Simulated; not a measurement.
# Calculations on C2H6ClNSiSn

**1. Relaxation**

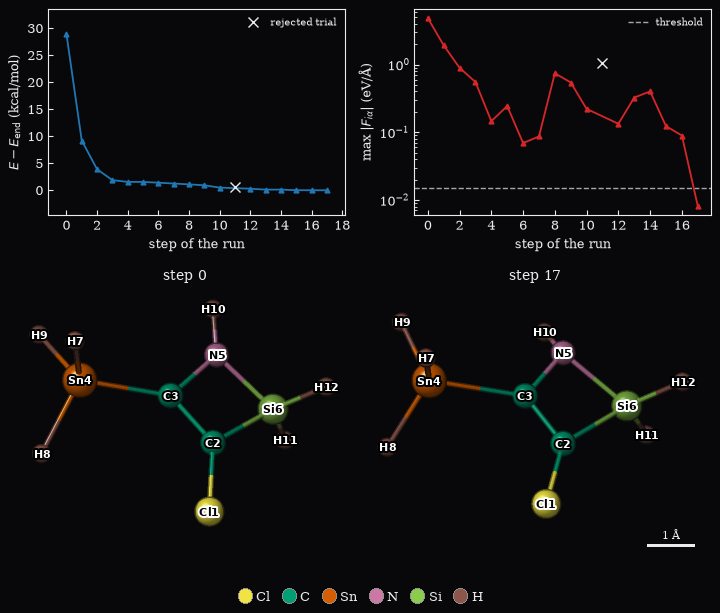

First and last geometry of a relaxation of C2H6ClNSiSn, with the history of the run. The picture is a ball-and-stick view, seen at a tilt.

The run was meant to prepare an end point of a later path (torsion) calculation, from a guessed geometry; whether the relaxed structure still is that end point isn't judged here.

All numbers below come from RKS BHLYP-D4/def2-SVP. (no spin polarisation; force threshold 0.015 eV/Å; at most 40 steps)

Q: Did the run converge, and what did it change?

A: It converged. Over 16 accepted moves (17 points after the start) the energy falls by 29.0 kcal/mol. Largest force component: 4.8 eV/Å at the start, 0.0082 eV/Å at the end. The line search rejected the trial step at point 11 of the run, counted from 0. The atom that moves furthest after the best rigid fit is H10 (0.72 Å). Largest moves by element: H 0.72 Å, Cl 0.39 Å, Si 0.11 Å, C 0.10 Å, N 0.09 Å, Sn 0.07 Å. Some distances before and after: C3–Sn4 2.027 → 2.153 Å, C2–Si6 1.737 → 1.853 Å, N5–Si6 1.676 → 1.776 Å, C3–N5 1.508 → 1.422 Å. Among the angles between lasting bonds that change: C3–N5–H10 133.0° → 118.3°, Cl1–C2–Si6 131.8° → 143.7°, H11–Si6–H12 120.1° → 109.1°. Cost: 87 s on 2 threads of Intel(R) Xeon(R) Platinum 8488C (Sapphire Rapids), with other jobs on the host, peak memory 0.45 GiB.

**2. Relaxation**

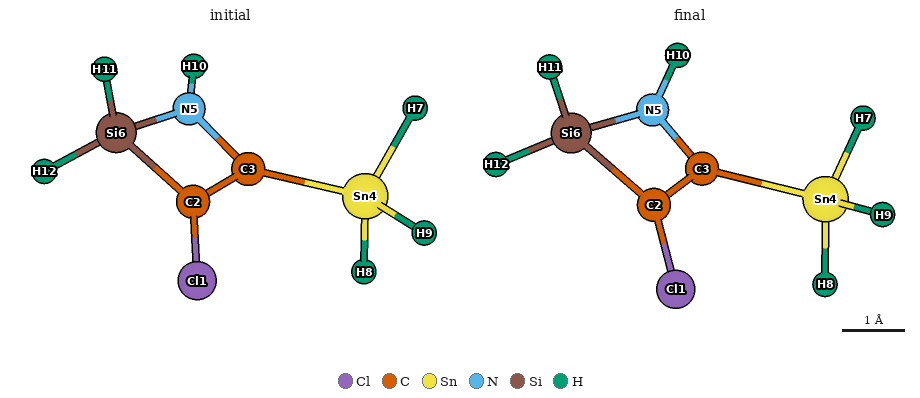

The structure of C$_{2}$H$_{6}$ClNSiSn before (left) and after (right) a relaxation, at one scale.

Style: ball-and-stick. Shown from a free direction.

The run was meant to prepare an end point of a later path (torsion) calculation, from a guessed geometry; whether the relaxed structure still is that end point isn't judged here.

The calculation used an electronic-structure code, RKS BHLYP-D4/def2-SVP. Set-up: no spin polarisation; force threshold 0.015 eV/Å; at most 40 steps.

Question: Describe what moved and what it gained.

Answer: Over 14 accepted moves (17 points after the start) the energy falls by 1.255 eV. The largest force component goes from 4.8 to 0.0069 eV/Å. The line search rejected the trial steps at points 9, 12, 14 of the run, counted from 0. The atom that moves furthest after the best rigid fit is H10 (0.68 Å). Largest moves by element: H 0.68 Å, Cl 0.39 Å, Si 0.10 Å, C 0.10 Å, N 0.09 Å, Sn 0.07 Å. Near-neighbour distances that change, for instance: C3–Sn4 2.027 → 2.152 Å, C2–Si6 1.737 → 1.853 Å, N5–Si6 1.676 → 1.775 Å, C3–N5 1.508 → 1.422 Å. Among the angles between lasting bonds that change: C3–N5–H10 133.0° → 118.2°, Cl1–C2–Si6 131.8° → 143.6°, H11–Si6–H12 120.1° → 109.1°. Cost: 87 s on 2 threads of Intel(R) Xeon(R) Platinum 8488C (Sapphire Rapids), with other jobs on the host, peak memory 0.45 GiB.

**3. Path**

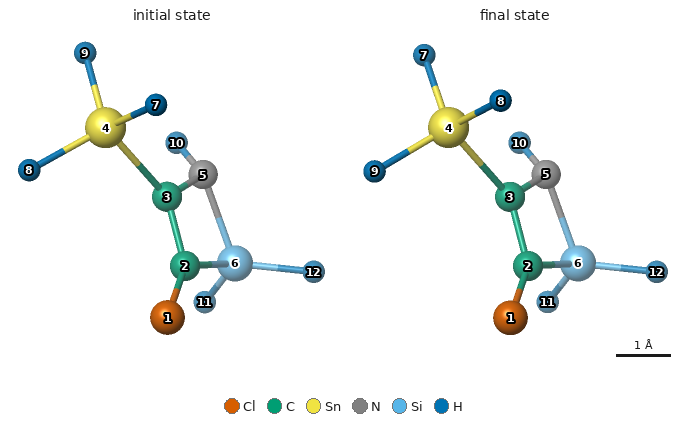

The two relaxed end points of a path for C2H6ClNSiSn. Style: ball-and-stick. Shown from a free direction.

The calculation used RKS BHLYP-D4/def2-SVP.

Input file:
```yaml
crystal:
  periodic: [false, false, false]
  atoms:
    - { symbol: Cl, position_ang: [-0.945106, -1.680369, -1.946445] }
    - { symbol: C, position_ang: [0.194543, -0.821064, -0.995119] }
    - { symbol: C, position_ang: [-0.057294, 0.017084, 0.030432] }
    - { symbol: Sn, position_ang: [-1.969906, 0.657989, 0.782442] }
    - { symbol: "N", position_ang: [1.196622, 0.305669, 0.635969] }
    - { symbol: Si, position_ang: [2.003063, -0.635922, -0.635047] }
    - { symbol: H, position_ang: [-2.706056, -0.629071, 1.617279] }
    - { symbol: H, position_ang: [-2.950427, 1.175538, -0.506768] }
    - { symbol: H, position_ang: [-1.670984, 1.953894, 1.853656] }
    - { symbol: H, position_ang: [1.372583, 1.248556, 0.941634] }
    - { symbol: H, position_ang: [2.828227, 0.153345, -1.575215] }
    - { symbol: H, position_ang: [2.781834, -1.800647, -0.168817] }
basis:
  gaussian: { orbitals: def2-SVP }
hamiltonian:
  xc: { name: BHLYP }
  dispersion: d4
neb:
  order_check: false
  images: 7
  f_tol: 0.03
  max_iterations: 31
  initial_path: idpp
  final_atoms:
    - { symbol: Cl, position_ang: [-0.79830509, -0.55849684, -2.56293548] }
    - { symbol: C, position_ang: [0.25708627, -0.37392966, -1.22420739] }
    - { symbol: C, position_ang: [-0.06035861, 0.01381758, 0.02726763] }
    - { symbol: Sn, position_ang: [-1.97560399, 0.63723735, 0.78641216] }
    - { symbol: "N", position_ang: [1.09926191, -0.19692609, 0.82343564] }
    - { symbol: Si, position_ang: [1.9878802, -0.67906783, -0.63595969] }
    - { symbol: H, position_ang: [-1.68623081, 1.3990944, 2.28712193] }
    - { symbol: H, position_ang: [-2.96388981, -0.72998999, 1.01048384] }
    - { symbol: H, position_ang: [-2.6970669, 1.72972822, -0.29795313] }
    - { symbol: H, position_ang: [1.33492536, 0.49730127, 1.51350628] }
    - { symbol: H, position_ang: [3.0485687, 0.25849434, -1.06477189] }
    - { symbol: H, position_ang: [2.53083178, -2.05226074, -0.62839888] }
```

Run as
```bash
dft run input.yaml --threads 2 --pin off --max-ram 3072MiB --backend cpu --events-out ev --progress --plain --runs-dir out
```

### What barrier does the band find between them, and by what path?

The two ends have the same energy, and the highest point, image 4, lies 0.030 eV above the start. The motion is a rotation about the C3–Sn4 bond by about 125°. No bond forms or breaks between the ends. The band is converged. At the top, the vibrational analysis gives one imaginary mode (71i cm⁻¹), as a transition state must have.

Energies of the converged images:

```json
{"image": "0", "path (Å)": "0.00", "E (eV)": "0.000"}
{"image": "1", "path (Å)": "0.62", "E (eV)": "0.004"}
{"image": "2", "path (Å)": "1.25", "E (eV)": "0.014"}
{"image": "3", "path (Å)": "1.87", "E (eV)": "0.025"}
{"image": "4", "path (Å)": "2.49", "E (eV)": "0.030"}
{"image": "5", "path (Å)": "3.12", "E (eV)": "0.025"}
{"image": "6", "path (Å)": "3.74", "E (eV)": "0.014"}
{"image": "7", "path (Å)": "4.36", "E (eV)": "0.003"}
{"image": "8", "path (Å)": "4.98", "E (eV)": "0.000"}
```

The geometry at the top of the path:

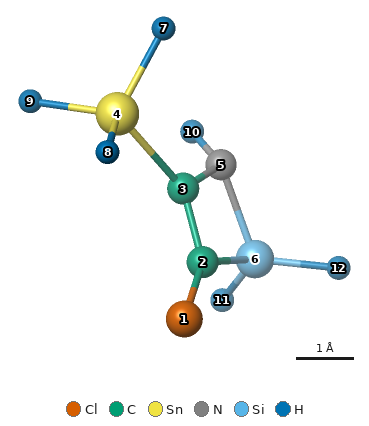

The run took 3.3 min on 2 threads of Intel(R) Xeon(R) Platinum 8488C (Sapphire Rapids), with other jobs on the host, peak memory 0.45 GiB.
